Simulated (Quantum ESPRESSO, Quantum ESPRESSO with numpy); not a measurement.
**What limits the mobility in GeBr2 (invented, CdI2 type)**

Aim: how strongly do carriers in GeBr2 (invented, CdI2 type) couple to the lattice, and what mobility can be expected? The cell was relaxed beforehand at this level; its volume lies 1.1 % over that of the starting entry.

Program: Quantum ESPRESSO 7.5. Level of theory: DFT LDA, scalar-relativistic, plane waves, PseudoDojo norm-conserving pseudopotentials. Results are calculated unless marked as measured.

## Step 1: Set-up

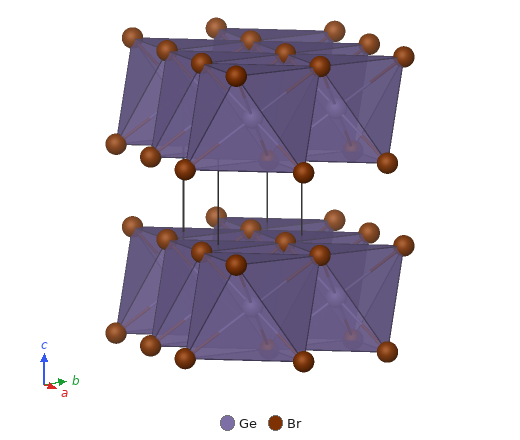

The starting structure, seen slightly off an axis (germanium purple, bromine brown). 2×1×1 cells are drawn. Some periodic images of atoms are drawn too.

## Step 2: Ground state

The self-consistent density of the unstrained cell, on which its band runs build.

Input file scf.in:

```
&CONTROL
  calculation = 'scf'
  prefix      = 'x'
  outdir      = './tmp'
  pseudo_dir  = './pseudo'
  tprnfor     = .true.
  tstress     = .true.
/
&SYSTEM
  ibrav       = 0
  nat         = 3
  ntyp        = 2
  ecutwfc     = 78.0
  occupations = 'fixed'
  nbnd        = 16
/
&ELECTRONS
  conv_thr         = 1.0d-12
  mixing_beta      = 0.7
  electron_maxstep = 100
/
ATOMIC_SPECIES
 Ge     72.6300  Ge.upf
 Br     79.9040  Br.upf
CELL_PARAMETERS angstrom
     3.915731588    0.000000000    0.000000000
    -1.957865794    3.391123029    0.000000000
     0.000000000    0.000000000    6.112872137
ATOMIC_POSITIONS crystal
 Ge     0.000000000   0.000000000   0.000000000
 Br     0.333333333   0.666666667   0.261460147
 Br     0.666666667   0.333333333   0.738539853
K_POINTS automatic
 9 9 4 0 0 0
```

Run with:

```
OMP_NUM_THREADS=1 mpirun -n 4 pw.x -nk 4 -in scf.in > scf.out
```

What it wrote:

```text
Program PWSCF v.7.5

     This program is part of the open-source Quantum ESPRESSO suite
     for quantum simulation of materials; please cite
         "P. Giannozzi et al., J. Phys.:Condens. Matter 21 395502 (2009);
         "P. Giannozzi et al., J. Phys.:Condens. Matter 29 465901 (2017);
         "P. Giannozzi et al., J. Chem. Phys. 152 154105 (2020);
     in publications or presentations arising from this work. More details at

     Message from routine setup:
[...]
SCF correction compared to forces is large: reduce conv_thr to get better values

     Computing stress (Cartesian axis) and pressure

          total   stress  (Ry/bohr**3)                   (kbar)     P=        0.35
   0.00000360   0.00000000   0.00000000            0.53        0.00        0.00
   0.00000000   0.00000360   0.00000000            0.00        0.53        0.00
   0.00000000   0.00000000   0.00000004            0.00        0.00        0.01

     Writing all to output data dir ./tmp/x.save/ :
     XML data file, charge density, pseudopotentials, collected wavefunctions

   JOB DONE.
[key lines of the parts left out:]
!    total energy              =    -241.72027189 Ry
convergence has been achieved in  12 iterations
```

It took 24 s on 4 MPI ranks of Arm Neoverse V2, shared host; peak memory 0.11 GiB; 94 s of CPU time.

This step gave:

* free energy: -3288.7718 eV
* energy per atom: -1096.2573 eV
* volume per atom: 27.06 Å³
* pressure: 0.03567 GPa
* gap on the ground-state mesh: 1.853 eV

At this level the gap is 1.85 eV on the k-mesh of the self-consistent run, which can miss the band edges.

## Step 3: Effective masses

Central differences along 13 directions give the curvature at each extremum. Two step lengths are used, which the caption names.

Input file bands.in:

```
&CONTROL
  verbosity = 'high'
  calculation = 'bands'
  prefix      = 'x'
  outdir      = './tmp'
  pseudo_dir  = './pseudo'
/
&SYSTEM
  nbnd = 23
  ibrav       = 0
  nat         = 3
  ntyp        = 2
  ecutwfc     = 78.0
  occupations = 'fixed'
/
&ELECTRONS
  diago_full_acc = .true.
  diago_thr_init = 1.0d-9
  conv_thr         = 1.0d-12
  mixing_beta      = 0.7
  electron_maxstep = 100
/
ATOMIC_SPECIES
 Ge     72.6300  Ge.upf
 Br     79.9040  Br.upf
CELL_PARAMETERS angstrom
     3.915731588    0.000000000    0.000000000
    -1.957865794    3.391123029    0.000000000
     0.000000000    0.000000000    6.112872137
ATOMIC_POSITIONS crystal
 Ge     0.000000000   0.000000000   0.000000000
 Br     0.333333333   0.666666667   0.261460147
 Br     0.666666667   0.333333333   0.738539853
K_POINTS crystal
 265
   0.000000000  0.000000000 -0.500000000 1
   0.024928322 -0.012464161 -0.500000000 1
   0.000000000  0.021588560 -0.500000000 1
   0.000000000  0.000000000 -0.461084247 1
   0.017626985  0.006451924 -0.500000000 1
   0.017626985 -0.024078910 -0.500000000 1
   0.017626985 -0.008813493 -0.472482407 1
   0.017626985 -0.008813493 -0.527517593 1
      [... 257 more points cut here ...]
```

Run with:

```
OMP_NUM_THREADS=1 mpirun -n 4 pw.x -nk 4 -in bands.in > bands.out
```

What it wrote:

```text
[banner, memory and clock lines left out]
Program PWSCF v.7.5

     Atomic positions and unit cell read from directory:
     ./tmp/x.save/

     Message from routine setup:
     using ibrav=0 with symmetry is DISCOURAGED, use correct ibrav instead

     G-vector sticks info

     bravais-lattice index     =            0
     lattice parameter (alat)  =       7.3997  a.u.
     unit-cell volume          =     547.7702 (a.u.)^3
     number of atoms/cell      =            3
     number of atomic types    =            2
     number of electrons       =        28.00
[...]
k = 0.0000 0.0249-0.3203 (  6402 PWs)   bands (ev):

[...]
7.8826  11.9445  12.9835  13.0515  13.7359  14.5632  15.2652

          k = 0.0000 0.0000-0.2954 (  6410 PWs)   bands (ev):

[...]
7.8773  11.9398  13.0465  13.0465  13.6781  14.6018  15.2317

     [... levels at further points cut ...]
          k = 0.3621 0.5486-0.3491 (  6341 PWs)   bands (ev):

   -19.5648 -19.5633 -19.5576 -19.5567 -19.5557  -9.6289  -9.6117  -3.1278
     0.2528   0.3431   0.7997   3.0246   3.0755   4.6121   8.0437   8.0880
     9.0522  12.5783  13.1087  13.8255  14.3383  15.0488  15.1724

     XML data file, pseudopotentials, collected wavefunctions
```

It took 80 s on 4 MPI ranks; peak memory 0.08 GiB.

This step gave:

```yaml
gap: 1.853 eV
least_direct_gap_at_the_extrema: 1.853 eV
```

Principal masses from central differences at 0.008 and 0.03 1/Å; none where several bands meet, where no mass tensor could be fitted or where the gap at the point is too small for a parabola; 0.04 and 0.08 1/Å away from Γ, extrapolated to zero step, since the plane-wave count jumps with k. Band extrema:

| band | point | k1 | k2 | k3 | valleys in the zone | degeneracy | E - E_VBM (eV) | direct gap there (eV) | m1 (m_e) | m2 (m_e) | m3 (m_e) | DOS mass of one valley (m_e) | conductivity mass (m_e) | non-parabolicity (1/eV) |
| --- | --- | --- | --- | --- | --- | --- | --- | --- | --- | --- | --- | --- | --- | --- |
| conduction | A | 0 | 0 | -0.5 | 1 | 1 | 1.853 | 1.853 | 0.234 | 0.234 | 0.957 | 0.374 | 0.312 | - |
| conduction | (0,0.21,-0.16) | 0 | 0.2133 | -0.1554 | 6 | 1 | 2.453 | 2.505 | 0.228 | 0.487 | 1.16 | 0.504 | 0.41 | - |
| conduction | M | 0 | 0.5 | 0 | 3 | 1 | 2.701 | 3.356 | 0.225 | 0.577 | 52.9 | 1.9 | 0.484 | - |
| valence | A | 0 | 0 | -0.5 | 1 | 1 | 0 | 1.853 | 0.481 | 3.97 | 3.98 | 1.96 | 1.16 | - |
| valence | H | 0.3333 | 0.3333 | -0.5 | 2 | 1 | -0.0516 | 3.383 | 0.535 | 0.799 | 0.799 | 0.699 | 0.686 | - |

The refined gap is 1.853 eV, within a few meV of the value on the ground-state mesh.

## Step 4: Deformation potentials

Levels of different cells share no zero. Differences between bands need none; single edges are taken against the potential at the nuclei and a deep semicore band.

This step: DFT LDA, scalar-relativistic, plane waves, PseudoDojo norm-conserving pseudopotentials (Quantum ESPRESSO with numpy post-processing).

This step gave:

```
modulus for uniform scaling (Voigt)     : 23.4 GPa
conduction volume potential             : -1.678 eV, from the deepest semicore band
valence volume potential                : -4.215 eV, from the deepest semicore band
longitudinal constants                  : 51.2, 51.2, 27 GPa, along x, y and z of the run's Cartesian frame, ions relaxed
effective acoustic potentials           : 2.43, 4.08 eV, electrons and holes, as the scattering model takes them: the volume part, with a shear part where a uniaxial potential or b and d were obtained; below cubic symmetry the r.m.s. over the strain directions that were run, each counted once
bulk modulus                            : 21 GPa
volume deformation potential of the gap : 2.538 eV, dE_gap/dlnV
pressure coefficient of the gap         : -147.3 meV/GPa
```

Central differences at +-0.01; hydro per unit volume strain; mean over a degenerate set; potential at the nuclei: smooth potential under a Gaussian of 0.2 Å, mean over atoms; neither reference gives absolute potentials. Deformation, by row:

| strain | band | point | kx (Å⁻¹) | ky (Å⁻¹) | kz (Å⁻¹) | dE/d(strain), from the electrostatic potential at the nuclei (eV) | the same from the deepest semicore band (eV) | lowest branch less the mean (eV) | highest branch less the mean (eV) |
| --- | --- | --- | --- | --- | --- | --- | --- | --- | --- |
| hydro | conduction | A | 0 | 0 | -0.514 | -2.805 | -1.678 | - | - |
| hydro | conduction | (0,0.21,-0.16) | -0.342 | 0.198 | 0.16 | -1.837 | -0.709 | - | - |
| hydro | valence | A | 0 | 0 | -0.514 | -5.343 | -4.215 | - | - |
| xx | conduction | A | 0 | 0 | -0.514 | -4.503 | -3.206 | - | - |
| xx | conduction | (0,0.21,-0.16) | -0.342 | 0.198 | 0.16 | -1.232 | 0.064 | - | - |
| xx | conduction | (0,0.21,-0.16) | 0 | -0.395 | 0.16 | -5.641 | -4.345 | - | - |
| xx | valence | A | 0 | 0 | -0.514 | -6.361 | -5.064 | - | - |
| zz | conduction | A | 0 | 0 | -0.514 | 0.533 | 1.223 | - | - |
| zz | conduction | (0,0.21,-0.16) | -0.342 | 0.198 | 0.16 | -0.067 | 0.624 | - | - |
| zz | valence | A | 0 | 0 | -0.514 | -3.463 | -2.772 | - | - |

One per cent more volume, by uniform scaling, moves the gap of 1.85 eV by +25 meV.

## Step 5: Zone-centre phonons and dielectric response

The response to fields and displacements at Γ gives ε∞, the Born charges and the optical modes.

This step: DFT LDA, scalar-relativistic, plane waves, PseudoDojo norm-conserving pseudopotentials (Quantum ESPRESSO 7.5).

Input file ph.in:

```
phonons
&INPUTPH
  prefix = 'x'
  outdir = './tmp'
  fildyn = 'g.dyn'
  tr2_ph = 1.0d-16
  epsil  = .true.
/
0.000000000 0.000000000 0.000000000
```

scf.in is that of step 2.

Run with:

```
OMP_NUM_THREADS=1 mpirun -n 4 ph.x -nk 4 -in ph.in > ph.out
```

What it wrote:

```text
[banner, memory and clock lines left out]
Program PHONON v.7.5

     ./tmp/x.save/

     IMPORTANT: XC functional enforced from input :
     Exchange-correlation= PW
                           (   1   4   0   0   0   0   0)
     Any further DFT definition will be discarded
     Please, verify this is what you really want

     G-vector sticks info

     Reading collected, re-writing distributed wavefunctions in ./tmp/

     Number and degeneracy of irreps per q-point
       N         xq(1)         xq(2)         xq(3)   N irreps
[...]
freq (    8) =       4.154479 [THz] =     138.578498 [cm-1]
     freq (    9) =       6.030322 [THz] =     201.149881 [cm-1]
 **************************************************************************

     Mode symmetry, D_3d (-3m)  point group:

     freq (   1-   1) =          2.6  [cm-1]   --> A_2u L_2'       I
     freq (   2-   3) =          5.0  [cm-1]   --> E_u  L_3'       I
     freq (   4-   5) =         79.0  [cm-1]   --> E_u  L_3'       I
     freq (   6-   7) =        111.5  [cm-1]   --> E_g  L_3        R
     freq (   8-   8) =        138.6  [cm-1]   --> A_1g L_1        R
     freq (   9-   9) =        201.1  [cm-1]   --> A_2u L_2'       I
```

Wall time 11 min (4 MPI ranks); peak memory 0.15 GiB.

ε∞:

```
7.29 0.00 0.00
0.00 7.29 0.00
0.00 0.00 5.11
```

Born charge (rows field, columns displacement), before the sum rule (e), principal values of the symmetric part by kind of site:

| atom | atoms with these values | low | middle | high | mean |
| --- | --- | --- | --- | --- | --- |
| Ge1 | 1 | 1.70 | 4.35 | 4.35 | 3.47 |
| Br2 | 2 | -2.18 | -2.18 | -0.85 | -1.73 |

In full for Br2:

```
-2.18  0.00  0.00
 0.00 -2.18  0.00
 0.00  0.00 -0.85
```

Normalised displacements of the dynamical-matrix file; no sum rule. The modes at Γ (shares of kinetic energy by element, %):

| mode | frequency (cm⁻¹) | symmetry | Ge % | Br % |
| --- | --- | --- | --- | --- |
| 1 | 2.6 | A_2u L_2' I | 31 | 69 |
| 2 | 5.0 | E_u L_3' I | 31 | 69 |
| 3 | 5.0 | E_u L_3' I | 31 | 69 |
| 4 | 79.0 | E_u L_3' I | 69 | 31 |
| 5 | 79.0 | E_u L_3' I | 69 | 31 |
| 6 | 111.5 | E_g L_3 R | 0 | 100 |
| 7 | 111.5 | E_g L_3 R | 0 | 100 |
| 8 | 138.6 | A_1g L_1 R | 0 | 100 |
| 9 | 201.1 | A_2u L_2' I | 69 | 31 |

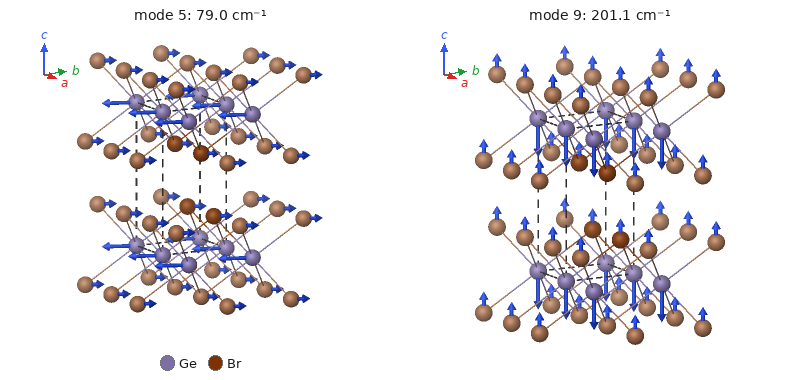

Displacement patterns of modes 5 and 9 at Γ; arrows are exaggerated. 2×1×1 cells are drawn. Some periodic images of atoms are drawn too.

## Step 6: Modes, infrared intensities and the static constant

The dynamical matrix is diagonalised with the sum rule, and the modes' dipoles give the ionic part of the static constant.

Input file dynmat.in:

```
&INPUT
  fildyn = 'g.dyn'
  asr    = 'simple'
  fileig = 'dynmat.eig'
  lperm  = .true.
/
```

Run with:

```
dynmat.x -in dynmat.in > dynmat.out
```

What it wrote:

```text
[banner, memory and clock lines left out]
Program DYNMAT v.7.5

     Reading Dynamical Matrix from file g.dyn
     ...Force constants read
     ...epsilon and Z* read
     A direction for q was not specified:TO-LO splitting will be absent

     Polarizability (A^3 units)
     multiply by 0.350321 for Clausius-Mossotti correction
        40.637161   -0.000000    0.000000
         0.000000   40.637161    0.000000
        -0.000000   -0.000000   26.537495

     IR activities are in (D/A)^2/amu units

# mode   [cm-1]    [THz]      IR
    1     -0.00   -0.0000    0.0000
[...]
... with zone-center polar mode contributions
[...]
0.000000   44.361577   -0.000000
         0.000000   -0.000000    5.975173

00    -0.000000   0.000000   )
 (  0.000000   0.000000    -0.000000   0.000000     0.707107   0.000000   )
 ( -0.000000   0.000000     0.000000   0.000000    -0.707107   0.000000   )
     freq (    9) =       6.029764 [THz] =     201.131282 [cm-1]
 (  0.000000   0.000000    -0.000000   0.000000    -0.841225   0.000000   )
 (  0.000000   0.000000    -0.000000   0.000000     0.382322   0.000000   )
 ( -0.000000   0.000000     0.000000   0.000000     0.382322   0.000000   )
 **************************************************************************
```

Run time: 0.47 s. Hardware: 1 thread; peak memory 0.15 GiB.

Unit eigenvectors of the mass-weighted matrix after the sum rule; no LO-TO term. Modes at Γ, with each element's share of the kinetic energy:

| mode | frequency (cm⁻¹) | symmetry | Ge % | Br % |
| --- | --- | --- | --- | --- |
| 1 | 0.0 | A_2u L_2' I | 31 | 69 |
| 2 | 0.0 | E_u L_3' I | 31 | 69 |
| 3 | 0.0 | E_u L_3' I | 31 | 69 |
| 4 | 78.8 | E_u L_3' I | 69 | 31 |
| 5 | 78.8 | E_u L_3' I | 69 | 31 |
| 6 | 111.5 | E_g L_3 R | 0 | 100 |
| 7 | 111.5 | E_g L_3 R | 0 | 100 |
| 8 | 138.6 | A_1g L_1 R | 0 | 100 |
| 9 | 201.1 | A_2u L_2' I | 69 | 31 |

Each mode apart, no LO-TO term. Lines of the infrared spectrum (strongest = 100):

| position (cm⁻¹) | lines merged | label | IR intensity, relative |
| --- | --- | --- | --- |
| 79 | 2 | E_u L_3' I | 100 |
| 111 | 2 | E_g L_3 R | 0.0 |
| 139 | 1 | A_1g L_1 R | 0.0 |
| 201 | 1 | A_2u L_2' I | 7.6 |

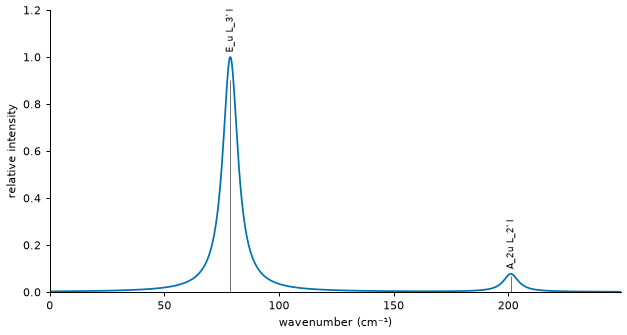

The infrared spectrum, broadened with Lorentzians of width 8 cm⁻¹; bars mark the lines.

ε₀ (ions relaxed, fixed cell):

```
44.36  0.00  0.00
 0.00 44.36  0.00
 0.00  0.00  5.98
```

## Step 7: Zone-centre modes with the field of longitudinal waves

Input file dynmat.in:

```
&INPUT
  fildyn = 'g.dyn'
  asr    = 'simple'
  fileig = 'dynmat.eig'
  q(1)   = 1.0
  q(2)   = 0.0
  q(3)   = 0.0
/
```

Run with:

```
dynmat.x -in dynmat.in > dynmat.out
```

What it wrote:

```text
[banner, memory and clock lines left out]
Program DYNMAT v.7.5

     Reading Dynamical Matrix from file g.dyn
     ...Force constants read
     ...epsilon and Z* read

     Polarizability (A^3 units)
     multiply by 0.350321 for Clausius-Mossotti correction
        40.637161   -0.000000    0.000000
         0.000000   40.637161    0.000000
        -0.000000   -0.000000   26.537495

     IR activities are in (D/A)^2/amu units

# mode   [cm-1]    [THz]      IR
    1     -0.00   -0.0000    0.0000
    2     -0.00   -0.0000    0.0000
    3      0.00    0.0000    0.0000
[...]
freq (    7) =       4.153792 [THz] =     138.555570 [cm-1]
 (  0.000000   0.000000    -0.000000   0.000000     0.000000  -0.000000   )
 ( -0.000000   0.000000    -0.000000   0.000000    -0.707107   0.000000   )
 (  0.000000  -0.000000     0.000000  -0.000000     0.707107   0.000000   )
     freq (    8) =       5.823944 [THz] =     194.265854 [cm-1]
[...]
freq (    9) =       6.029764 [THz] =     201.131282 [cm-1]
[...]
( -0.000000   0.000000     0.000000   0.000000     0.382322   0.000000   )
 ( -0.000000   0.000000    -0.000000   0.000000     0.382322   0.000000   )
 **************************************************************************
```

Wall time 0.47 s (1 thread); peak memory 0.15 GiB.

## Step 8: Zone-centre modes with the field of longitudinal waves

Input file dynmat.in:

```
&INPUT
  fildyn = 'g.dyn'
  asr    = 'simple'
  fileig = 'dynmat.eig'
  q(1)   = 0.0
  q(2)   = 0.0
  q(3)   = 1.0
/
```

Run with:

```
dynmat.x -in dynmat.in > dynmat.out
```

What it wrote:

```text
[banner, memory and clock lines left out]
Program DYNMAT v.7.5

     Reading Dynamical Matrix from file g.dyn
     ...Force constants read
     ...epsilon and Z* read

     Polarizability (A^3 units)
     multiply by 0.350321 for Clausius-Mossotti correction
        40.637161   -0.000000    0.000000
         0.000000   40.637161    0.000000
        -0.000000   -0.000000   26.537495

     IR activities are in (D/A)^2/amu units

# mode   [cm-1]    [THz]      IR
    1     -0.00   -0.0000    0.0000
    2      0.00    0.0000    0.0000
    3      0.00    0.0000    0.0000
[...]
freq (    7) =       3.342113 [THz] =     111.480897 [cm-1]
 ( -0.000000   0.000000    -0.000000   0.000000    -0.000000   0.000000   )
 ( -0.084271   0.000000     0.702067   0.000000    -0.000000   0.000000   )
 (  0.084271   0.000000    -0.702067   0.000000     0.000000   0.000000   )
     freq (    8) =       4.153792 [THz] =     138.555570 [cm-1]
[...]
freq (    9) =       6.521312 [THz] =     217.527566 [cm-1]
[...]
( -0.000000   0.000000     0.000000   0.000000     0.382322   0.000000   )
 (  0.000000   0.000000    -0.000000   0.000000     0.382322   0.000000   )
 **************************************************************************
```

Elapsed: 0.47 s, on 1 thread; peak memory 0.15 GiB.

(Continued in part 2 of 2.)

[Launcher and loader lines and one remark on files are left out of these logs.]

[Logs are printed without paths, hosts, clocks, repeated set-up lines and the standing remarks that a program may print on its own settings, such as how far it seeks lower states.]

[Hosts, paths, dates, database ids (printed as entryN), source tags and the programs' standing remarks are cut or masked in the printed files.]
